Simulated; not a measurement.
## How many bands does the GW gap of MoS2/MoS2 (multilayer of trigonal-prismatic sheets) need?

Aim: see how the G0W0 gap of MoS2/MoS2 (multilayer of trigonal-prismatic sheets) on PBE moves with empty bands and screening cutoff, and what each rung costs.

Calculated with an electronic-structure code; G0W0 on PBE, plane waves, PAW.

## 1. The starting structure

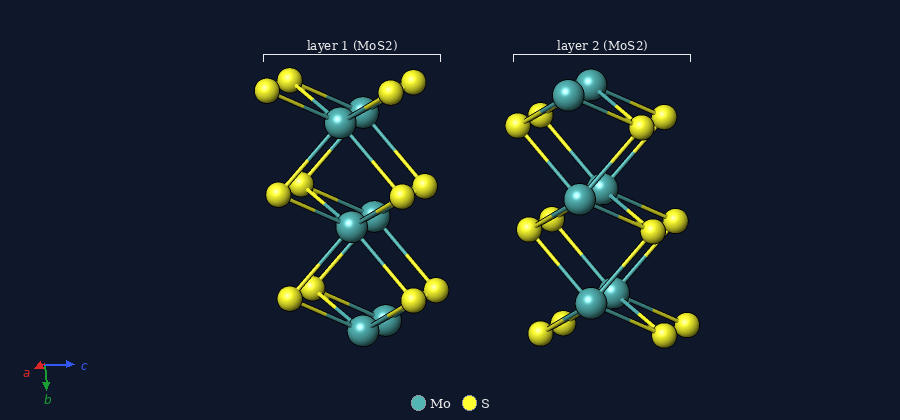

Start, viewed from the side, with the c axis across the page; molybdenum teal, sulfur yellow. 2×3×1 cells are drawn.

The cell holds 6 atoms: 2 Mo and 4 S. Its edges and angles: a = 3.152 Å, b = 3.152 Å, c = 41.600 Å, α = 90.0°, β = 90.0°, γ = 120.0°. Regions: layer 1 (MoS2), 3 atoms (1 Mo and 2 S); layer 2 (MoS2), 3 atoms (1 Mo and 2 S). Vacuum lies along c.

The structure was relaxed with PBE-D3(BJ). The runs that relaxed it are not among those shown. The default PAW set here is soft_2. Its files were made with PBE. The Coulomb interaction is cut off across the vacuum.

## 2. 190 empty bands, screening to 38 eV

Now the one-shot GW correction: screening in the RPA, then the self-energy of the levels asked for.

The input, input.yaml:

```yaml
crystal:
  lattice:
    - [3.1517644627, 0.0, 0.0]
    - [-1.5758822313, 2.7295080914, 0.0]
    - [0.0, 0.0, 41.6]
  atoms:
    - { symbol: Mo, position: [0.3333333333, 0.6666666667, 0.4271354801] }
    - { symbol: S, position: [0.6666666667, 0.3333333333, 0.4647836221] }
    - { symbol: S, position: [0.6666666667, 0.3333333333, 0.3894521398] }
    - { symbol: Mo, position: [0.6666666667, 0.3333333333, 0.5728645199] }
    - { symbol: S, position: [0.3333333333, 0.6666666667, 0.6105478602] }
    - { symbol: S, position: [0.3333333333, 0.6666666667, 0.5352163779] }
  periodic: [true, true, false]
kpoints:
  mp_grid: { grid: [9, 9, 1] }
hamiltonian:
  xc: pbe
scf:
  occupations: { method: fixed }
gw:
  n_empty_bands: 190
  ecut_chi: 38
  qp_bands: [v2, c2]
  qp_kpoints: band_edges
  screening: { model: contour_deformation }
```

On the command line:

```
dft run input.yaml --threads 3 --pin off --max-ram 92160MiB --backend cuda --events-out ev --progress --plain --runs-dir out --devices 1 --max-vram 13GiB  # rebuilt from the run's record
```

Numbers of over 12 decimals in the logs are rounded to 6 here.

The log of the run:

```text
GPUs: using 1 of 1 available (devices: 1).
Engine: dft, x86_64-unknown-linux-gnu
Pseudopotentials: kind: paw
Pseudopotential: Mo, paw, valence charge 14, recommended cutoff 420 eV (normal), Mo.paw
Pseudopotential: S, paw, valence charge 6, recommended cutoff 420 eV (normal), S.paw
Functional definition: PBE
  parameter kappa = 0.804
  parameter beta = 0.066725
  exchange = pbe_x(kappa = kappa, mu = beta*pi^2/3)
  correlation = pbe_c(beta = beta)
device memory: the entry about to start is reckoned to put 2.5 GiB on a device that reports 41.2 GiB free (of which the cap on the GPU budget leaves the run 13.0 GiB)
GPU FFT provider: cuFFT
GPU libraries: cuBLAS 13.8.2, cuFFT 12.4.0, cuSOLVER 12.3.4
Crystal: 6 atoms, lattice volume = 357.875 Å³
Basis set: ecut = 420 eV, 6919 PW (Γ)
Bands: 32, of which v1, the nominal top of the filled ones, is band 26 counted from 1 (25 counted from 0)
Symmetry: 12 space group operations
Space group: P-3m1 (ITA 164), of the structure as read, at distance tolerance 7.1e-5 Å
k-points: 12 of 81
Non-local potential: Mo, projectors of the file, l = 0: 3, l = 1: 2, l = 2: 2, l = 3: 1
Non-local potential: S, projectors of the file, l = 0: 2, l = 1: 2, l = 2: 2
PAW form: soft (Blöchl's): semilocal exchange-correlation on the pseudo side does not see the compensation charge
PAW one-centre angular grid: Mo, 590 points (default); XC on 64 Gauss nodes
PAW one-centre angular grid: S, 110 points (default); XC on 64 Gauss nodes
Initial density: superposition of atomic densities (neutral atoms: chi_scale 0, normalization atom), corrected by the library's trained network
Initial wavefunctions: pseudopotential atomic-orbital guess
GPU buffer pool allocated for 165888 grid points (all kernels)
GPU transforms: local potential and band sums: pruned to the plane-wave sphere, on 24×24×288
Functional: x = pbe(κ = 0.804, μ = 0.219515), c = pbe(β = 0.066725)
SCF iter   1: F=—  HF=-13525.538614 eV  |F-HF|=—  |Δ(HF+E_count)|=         —  Δρ=3.22e-3  dr2=8.41e-2  ethr=1.77e-3  ⟨swp⟩=7.4  Hψ=2353  notcnv=0  defer=37
preconditioner: auto → Resta (q_TF=auto, 1.978 Å⁻¹)  ε∞=3.3  [insulator: Δε(μ)=1.255 eV  Ē_g=7.787 eV  n_scr=26 (ndim 8)  ℏωp=11.8 eV  f_vac=0.691  ε∞_Penn≈3.3  vacuum switching on, ρ_ref=4.4e-3 e/Å³]
SCF iter   2: F=—  HF=-13525.549999 eV  |F-HF|=—  |Δ(HF+E_count)|=   1.14e-2  Δρ=2.30e-3  dr2=8.35e-2  ethr=1.62e-4  ⟨swp⟩=4.5  Hψ=876  notcnv=0  defer=48
SCF iter   3: F=—  HF=-13525.543918 eV  |F-HF|=—  |Δ(HF+E_count)|=   6.08e-3  Δρ=1.47e-3  dr2=1.96e-3  ethr=1.61e-4  ⟨swp⟩=2.5  Hψ=525  notcnv=0  defer=47
SCF iter   4: F=—  HF=-13525.547913 eV  |F-HF|=—  |Δ(HF+E_count)|=   3.99e-3  Δρ=2.96e-4  dr2=6.81e-4  ethr=3.77e-6  ⟨swp⟩=3.8  Hψ=998  notcnv=0  defer=48
SCF iter   5: F=—  HF=-13525.547986 eV  |F-HF|=—  |Δ(HF+E_count)|=   7.32e-5  Δρ=7.56e-5  dr2=5.93e-5  ethr=1.31e-6  ⟨swp⟩=3.0  Hψ=652  notcnv=0  defer=48
SCF iter   6: F=—  HF=-13525.547985 eV  |F-HF|=—  |Δ(HF+E_count)|=   1.12e-6  Δρ=3.98e-5  dr2=9.03e-6  ethr=1.14e-7  ⟨swp⟩=3.3  Hψ=820  notcnv=0  defer=48
SCF iter   7: F=—  HF=-13525.547988 eV  |F-HF|=—  |Δ(HF+E_count)|=   3.01e-6  Δρ=1.72e-5  dr2=4.80e-6  ethr=1.74e-8  ⟨swp⟩=3.5  Hψ=826  notcnv=0  defer=48
SCF iter   8: F=—  HF=-13525.547987 eV  |F-HF|=—  |Δ(HF+E_count)|=   6.38e-7  Δρ=4.97e-6  dr2=4.01e-7  ethr=9.23e-9  ⟨swp⟩=2.7  Hψ=682  notcnv=0  defer=48
SCF iter   9: F=-13525.547987 eV  HF=-13525.547987 eV  |F-HF|=9.81e-9  |Δ(HF+E_count)|=   9.60e-9  Δρ=1.21e-6  dr2=1.18e-8  ethr=1.92e-10  ⟨swp⟩=12.3  Hψ=2076  notcnv=0
SCF 1 converged in 9 iterations: F = -13525.547987 eV  dr2 = 1.18e-8
  greatest PAW one-centre occupation: 0.998 electrons in one spin orbital (limit 2), on the Mo atom at site 3 (counted from 0), in its partial waves of l = 0
device memory: the entry about to start is reckoned to put 2.6 GiB (of the 2.8 GiB reckoned in all, the device holds 0.2 GiB already) on a device that reports 41.0 GiB free (of which the cap on the GPU budget leaves the run 12.8 GiB)
NSCF: frozen V_eff on 12 k-points, pencils in batches of 32, up to order 128
the band table was solved once the SCF had ended and its energy, with any forces and stress, was formed, with the checks that follow a solve (2173 applications of the Hamiltonian). They found nothing against the state; the energy, forces and stress were not computed again (output.eigenvalues in the input reference)
device memory: the entry about to start is reckoned to put 4.6 GiB on a device that reports 38.4 GiB free (of which the cap on the GPU budget leaves the run 13.0 GiB)
NSCF: frozen V_eff on 12 k-points
G₀W₀ screening: q 1/12
[... further progress lines ...]
device memory: the entry about to start is reckoned to put 1.2 GiB on a device that reports 26.7 GiB free (of which the cap on the GPU budget leaves the run 13.0 GiB)
NSCF: frozen V_eff on 1 k-points
SCF converged after 9 iterations
Free energy (F): -13525.547987 eV
Harris-Foulkes:  -13525.547987 eV  (|F-HF|=9.81e-9)
Internal energy: -13525.547987 eV  (E = F + TS)
E sigma→0 (E₀):  -13525.547987 eV
Fermi energy:    -5.426644 eV
--- Per-component energies (eV) ---
  E_band       = -1152.417027
  E_kinetic    = 1313.402510
  E_local      = -192783.475039  (includes V_loc(G=0)·N_el)
  E_nonlocal   = 398.407500
  E_hartree    = 95518.366315
  E_xc         = -757.540101
  E_vxc        = -810.717970  (∫ρ·V_xc dr)
  E_paw        = -8803.141673  (= ΣΔE_a)
  E_vpaw       = -306.784246  (= ΣTr[D̂ρ^β])
  E_aug_tail   = 0.000080  (compensation charges beyond the density's cutoff)
  E_ewald      = 91588.432421
  E_smearing   = -0.000000  (= −TS)
  E_closure    = 0.000000  (closes the sum)
  Σ components = -13525.547987   (vs F -13525.547987, Δ=0.00e0)
--- Band table (eV; the first three rows and the last of 12) ---
  k-point 0: bands = [... 22 lower, -7.3617, -7.2087, -6.1877, -5.4266, -3.1040, -3.1040, -3.0805, -3.0805, ... 2 higher]
  k-point 1: bands = [... 22 lower, -7.1944, -6.7827, -6.2256, -5.7056, -3.3175, -3.2843, -3.2798, -3.1387, ... 2 higher]
  k-point 2: bands = [... 22 lower, -7.3542, -6.9723, -6.5658, -6.4817, -3.8800, -3.5171, -3.5074, -3.3711, ... 2 higher]
  k-point 11: bands = [... 22 lower, -8.0709, -8.0709, -5.9816, -5.8822, -4.1393, -4.1393, -3.2095, -2.6220, ... 2 higher]
--- G₀W₀: contour deformation, 7 samples at zero and on the imaginary axis and 2 off it, 81 q-points, 190 empty bands' worth ---
  eigenvalues of the whole cell's RPA ε∞ on this k-mesh (on a slab, of 1 + 4πα/V) = 1.2432, 5.1721, 5.1721; static W/v taken at q = 0 is 0.367261
  bands read: the sum over 216 bands ends inside a degenerate multiplet in 1 slot, whose members it reads at an even weight; the widest, k=0: bands 216 to 217 (counted from 1) at 1/2 each
  gw.qp_kpoints: band_edges: 11 of 12 stored k-points solved, in 1 pass; an edge of the gap read off the rows below is read off those points alone
    valence top: of the k-points left out ik 8 came nearest to being solved in a further pass, in band 26 (counted from 1, as in the quasiparticle table): it holds the edge there only if its correction is more favourable than any solved in that band by at least 0.777 eV; those differ by 0.279 eV
    conduction bottom: of the k-points left out ik 8 came nearest to being solved in a further pass, in band 27 (counted from 1, as in the quasiparticle table): it holds the edge there only if its correction is more favourable than any solved in that band by at least 0.519 eV; those differ by 0.290 eV
    ik  band        ε_KS         Σx   Σc(E_QP)       V_xc       Z   E_QP_lin       E_QP  E_QP is
     0    25     -6.1877   -18.6223     1.4142   -17.5253  0.7328    -5.8724    -5.8705  root
     0    26     -5.4266   -19.3935     1.1950   -18.6348  0.7414    -4.9931    -4.9904  root
     0    27     -3.1040   -13.8020    -3.6390   -18.5073  0.7387    -2.0027    -2.0376  root
     0    28     -3.1040   -13.8020    -3.6390   -18.5073  0.7387    -2.0027    -2.0376  root
     1    25     -6.2256   -18.8907     1.4596   -17.7690  0.7326    -5.8899    -5.8878  root
     1    26     -5.7056   -19.3896     1.3398   -18.4640  0.7403    -5.2940    -5.2914  root
     1    27     -3.3175   -13.6222    -3.5326   -18.1223  0.7323    -2.3187    -2.3500  root
     1    28     -3.2843   -13.7314    -3.7101   -18.4997  0.7405    -2.1924    -2.2262  root
     2    25     -6.5658   -19.2824     1.6165   -18.0267  0.7292    -6.2076    -6.2050  root
     2    26     -6.4817   -19.3015     1.5887   -18.0827  0.7323    -6.1145    -6.1118  root
     2    27     -3.8800   -13.5153    -3.4573   -17.9157  0.7408    -2.9131    -2.9369  root
     2    28     -3.5171   -13.7275    -3.6013   -18.3179  0.7347    -2.4970    -2.5280  root
     3    25     -6.9926   -18.6980     1.7669   -17.2073  0.7266    -6.7183    -6.7164  root
     3    26     -6.8450   -18.9851     1.7284   -17.5694  0.7300    -6.5343    -6.5323  root
     3    27     -3.7199   -14.2553    -3.7248   -18.9986  0.7340    -2.6700    -2.7015  root
     3    28     -3.6909   -15.3930    -3.6753   -20.1935  0.7302    -2.5255    -2.5657  root
     4    25     -6.7218   -18.0265     1.7371   -16.4697  0.7383    -6.5423    -6.5416  root
     4    26     -6.6049   -18.3315     1.6829   -16.8751  0.7390    -6.3795    -6.3785  root
     4    27     -3.6107   -16.5161    -3.9778   -21.7169  0.7241    -2.3342    -2.3877  root
     4    28     -3.5725   -16.5066    -3.9950   -21.7226  0.7234    -2.2969    -2.3514  root
     5    25     -6.4152   -19.3236     1.5760   -18.1135  0.7303    -6.0518    -6.0492  root
     5    26     -6.2420   -19.3833     1.5519   -18.2132  0.7356    -5.8628    -5.8602  root
     5    27     -3.8696   -13.4671    -3.3551   -17.7553  0.7419    -2.9135    -2.9364  root
     5    28     -3.5704   -13.6424    -3.5539   -18.1935  0.7378    -2.5431    -2.5731  root
[...]
10    25     -6.2709   -19.0773     1.2029   -18.2929  0.7361    -5.8553    -5.8523  root
    10    26     -6.1772   -19.3056     1.1754   -18.5808  0.7366    -5.7298    -5.7266  root
    10    27     -3.8532   -15.8762    -3.4639   -20.4490  0.7316    -2.7081    -2.7444  root
    10    28     -3.7375   -16.1559    -3.5354   -20.8283  0.7289    -2.5591    -2.6005  root
    11    25     -5.9816   -19.1120     0.8926   -18.6917  0.7381    -5.5125    -5.5093  root
    11    26     -5.8822   -19.3397     0.8660   -18.9793  0.7383    -5.3800    -5.3765  root
    11    27     -4.1393   -16.2177    -3.2400   -20.5855  0.7357    -2.9769    -3.0113  root
    11    28     -4.1393   -16.2177    -3.2400   -20.5855  0.7357    -2.9769    -3.0113  root
```

Wall time 55 s (1 × NVIDIA H100 80GB HBM3 (shared by 6 runs) with 3 threads of AMD EPYC 7R13 (Zen 3), shared host); peak memory 1.5 GiB; 99 s of CPU time.

In the SCF lines HF is the Harris–Foulkes energy and dr2 the Hartree energy of the density residual, in eV; the loop may stop once dr2 is under the threshold and the program's other checks hold. Hψ counts applications of the Hamiltonian.

Numbers from this step:

| Item | Value |
| --- | --- |
| bands summed | 216 |
| plane waves in the screening matrix | 215 |
| q-points in the mesh | 81 |
| G0W0 gap on the mesh | 1.793 eV |
| k of the valence top | 0, 0, 0 |
| k of the conduction bottom | 0.1111, 0.2222, 0 |
| starting gap on the mesh | 1.285 eV |
| Z at the valence top | 0.7414 |
| Z at the conduction bottom | 0.7439 |
| least direct G0W0 gap on the computed points | 2.365 eV |

The gap on the mesh goes from 1.29 eV to 1.79 eV, a correction of +0.51 eV. Between the two edge states, bare exchange in place of the xc potential would open the gap by 5.04 eV, and correlation takes back 4.54 eV.

## 3. 475 empty bands, screening to 70 eV

Bands and screening cutoff are moved together, since each hides the error of the other.

Edit input.yaml of step 2 so:

```diff
@@ -19,5 +19,6 @@
   occupations: { method: fixed }
+  convergence: { dr2_threshold: 1.0e-10 }
 gw:
-  n_empty_bands: 190
-  ecut_chi: 38
+  n_empty_bands: 475
+  ecut_chi: 70.0
   qp_bands: [v2, c2]
```

The log of the run:

```text
GPUs: using 1 of 1 available (devices: 1).
[...]
GPU FFT provider: cuFFT
GPU libraries: cuBLAS 13.8.2, cuFFT 12.4.0, cuSOLVER 12.3.4
Crystal: 6 atoms, lattice volume = 357.875 Å³
Basis set: ecut = 420 eV, 6919 PW (Γ)
Bands: 32, of which v1, the nominal top of the filled ones, is band 26 counted from 1 (25 counted from 0)
Symmetry: 12 space group operations
[...]
k-points: 12 of 81
[...]
GPU buffer pool allocated for 165888 grid points (all kernels)
[...]
SCF iter   1: F=—  HF=-13525.538614 eV  |F-HF|=—  |Δ(HF+E_count)|=         —  Δρ=3.22e-3  dr2=8.41e-2  ethr=1.77e-3  ⟨swp⟩=7.4  Hψ=2353  notcnv=0  defer=37
[...]
SCF iter  12: F=-13525.547987 eV  HF=-13525.547987 eV  |F-HF|=1.44e-10  |Δ(HF+E_count)|=  3.82e-11  Δρ=2.15e-8  dr2=5.44e-12  ethr=1.00e-12  ⟨swp⟩=11.4  Hψ=1842  notcnv=0
SCF 1 converged in 12 iterations: F = -13525.547987 eV  dr2 = 5.44e-12
[...]
NSCF: frozen V_eff on 12 k-points, pencils in batches of 32, up to order 128
[...]
NSCF: frozen V_eff on 12 k-points
G₀W₀ screening: q 1/12
[... further progress lines ...]
[...]
SCF converged after 12 iterations
Free energy (F): -13525.547987 eV
[...]
Internal energy: -13525.547987 eV  (E = F + TS)
E sigma→0 (E₀):  -13525.547987 eV
Fermi energy:    -5.426601 eV
[...]
--- Band table (eV; the first three rows and the last of 12) ---
  k-point 0: bands = [... 22 lower, -7.3617, -7.2086, -6.1877, -5.4266, -3.1039, -3.1039, -3.0804, -3.0804, ... 2 higher]
  k-point 1: bands = [... 22 lower, -7.1943, -6.7827, -6.2256, -5.7055, -3.3174, -3.2843, -3.2797, -3.1387, ... 2 higher]
  k-point 2: bands = [... 22 lower, -7.3542, -6.9722, -6.5658, -6.4817, -3.8800, -3.5170, -3.5074, -3.3711, ... 2 higher]
  k-point 11: bands = [... 22 lower, -8.0708, -8.0708, -5.9816, -5.8821, -4.1392, -4.1392, -3.2095, -2.6220, ... 2 higher]
[...]
0    25     -6.1877   -18.6223     1.1097   -17.5253  0.7260    -6.1750    -6.1749  root
     0    26     -5.4266   -19.3935     0.8425   -18.6348  0.7333    -5.3429    -5.3428  root
     0    27     -3.1039   -13.8020    -3.9805   -18.5073  0.7305    -2.3649    -2.3791  root
     0    28     -3.1039   -13.8020    -3.9805   -18.5073  0.7305    -2.3649    -2.3791  root
     1    25     -6.2256   -18.8907     1.1481   -17.7690  0.7255    -6.1992    -6.1992  root
     1    26     -5.7055   -19.3896     0.9953   -18.4640  0.7322    -5.6359    -5.6358  root
     1    27     -3.3174   -13.6222    -3.8559   -18.1223  0.7239    -2.6611    -2.6733  root
     1    28     -3.2843   -13.7315    -4.0373   -18.4998  0.7328    -2.5391    -2.5533  root
[...]
11    25     -5.9816   -19.1120     0.5522   -18.6917  0.7308    -5.8500    -5.8497  root
    11    26     -5.8821   -19.3397     0.5164   -18.9793  0.7308    -5.7265    -5.7261  root
    11    27     -4.1392   -16.2177    -3.6063   -20.5855  0.7276    -3.3646    -3.3777  root
    11    28     -4.1392   -16.2177    -3.6063   -20.5855  0.7276    -3.3646    -3.3777  root
```

The job ended after 2 min (1 × NVIDIA H100 80GB HBM3 (shared by 6 runs) with 3 threads; peak memory 2.5 GiB).

Numbers from this step:

```yaml
bands_summed: 501
plane_waves_in_the_screening_matrix: 465
q_points_in_the_mesh: 81
g0w0_gap_on_the_mesh: 1.836 eV
k_of_the_valence_top: 0, 0, 0
k_of_the_conduction_bottom: 0.1111, 0.2222, 0
starting_gap_on_the_mesh: 1.285 eV
z_at_the_valence_top: 0.7333
z_at_the_conduction_bottom: 0.7367
least_direct_g0w0_gap_on_the_computed_points: 2.348 eV
```

Against the run with 9×9×1 mesh, 190 empty bands, screening to 38 eV, the gap moves by +0.04 eV.

## 4. Convergence and cost

Times are wall times on 1 × NVIDIA H100 80GB HBM3 (shared by 6 runs) with 3 threads of AMD EPYC 7R13 (Zen 3), shared host, good to a factor of about two.

| mesh | files | frequency | bands summed | cutoff (eV) | start (eV) | G0W0 (eV) | time | host memory (GiB) |
| --- | --- | --- | --- | --- | --- | --- | --- | --- |
| 9×9×1 | default PAW | contour deformation | 216 | 38 | 1.285 | 1.793 | 55 s | 1.5 |
| 9×9×1 | default PAW | contour deformation | 501 | 70 | 1.285 | 1.836 | 2 min | 2.5 |

How the two edges are built up, in eV (the quasiparticle level is the starting level plus Σx plus Σc less Vxc):

| run | edge | start | Σx | Σc | Vxc | Z | QP |
| --- | --- | --- | --- | --- | --- | --- | --- |
| 216 bands | valence top | -5.43 | -19.39 | 1.20 | -18.63 | 0.74 | -4.99 |
| 216 bands | conduction bottom | -4.14 | -13.66 | -3.34 | -17.94 | 0.74 | -3.20 |
| 501 bands | valence top | -5.43 | -19.39 | 0.84 | -18.63 | 0.73 | -5.34 |
| 501 bands | conduction bottom | -4.14 | -13.66 | -3.65 | -17.94 | 0.74 | -3.51 |

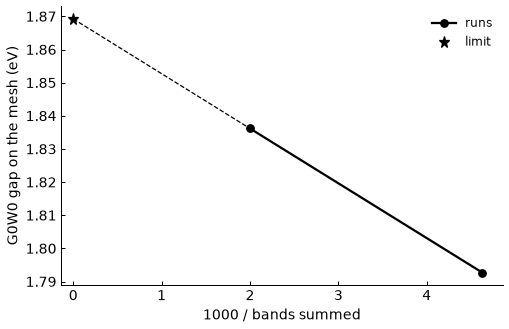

The gap against one over the number of bands; the dashed line carries the two highest rungs to the limit.

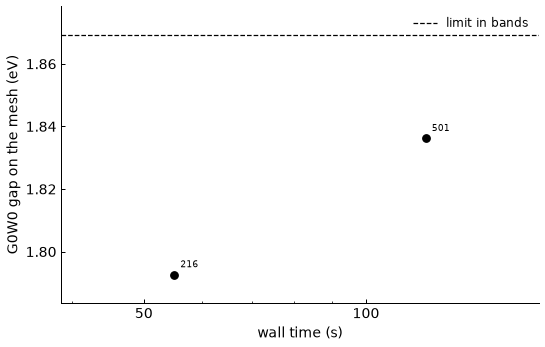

Result against wall time.

## 5. Summary of results

```json
{
  "216 bands, 38 eV": "1.793 eV",
  "501 bands, 70 eV": "1.836 eV",
  "estimated limit in bands and cutoff": "1.87 eV",
  "mesh and start": "9×9×1, PBE"
}
```

What this shows: A line in one over the bands through the two rungs gives 1.87 eV, +0.03 eV from the top rung; with two points alone it is an unchecked estimate. The rungs stand 0.08 eV (216 bands) and 0.03 eV (501 bands) from it. From 216 to 501 bands the gap moves by +0.04 eV while the time grows 2.2-fold. Σc changes by −0.35 eV at the valence top and −0.31 eV at the conduction bottom, so the levels themselves move more than the gap between them. The 9×9×1 mesh misses a band edge: over a band path and its finer mesh (run apart) the PBE gap is 1.21 eV, so the G0W0 gap over the zone may lie about 0.07 eV below its value on the mesh. The mesh in the plane is coarse for a sheet; gap and any exciton binding can still move on denser ones. The many-body steps are scalar-relativistic: spin-orbit coupling is not in them.

[Paths, hosts, dates, memory and timing lines, banners, echoed tables and standing remarks are left out of the program output.]

[Logs are printed without paths, hosts, clocks, repeated set-up lines and the standing remarks that a program may print on its own settings, such as how far it seeks lower states.]

[Runs of the session that timed out or met a known fault of the program may be left out.]

[Cells called generated may have been cut or substituted from an entry of the Crystallography Open Database or the Materials Project.]

[Hosts, paths, dates, database ids (printed as entryN), source tags and the programs' standing remarks are cut or masked in the printed files.]
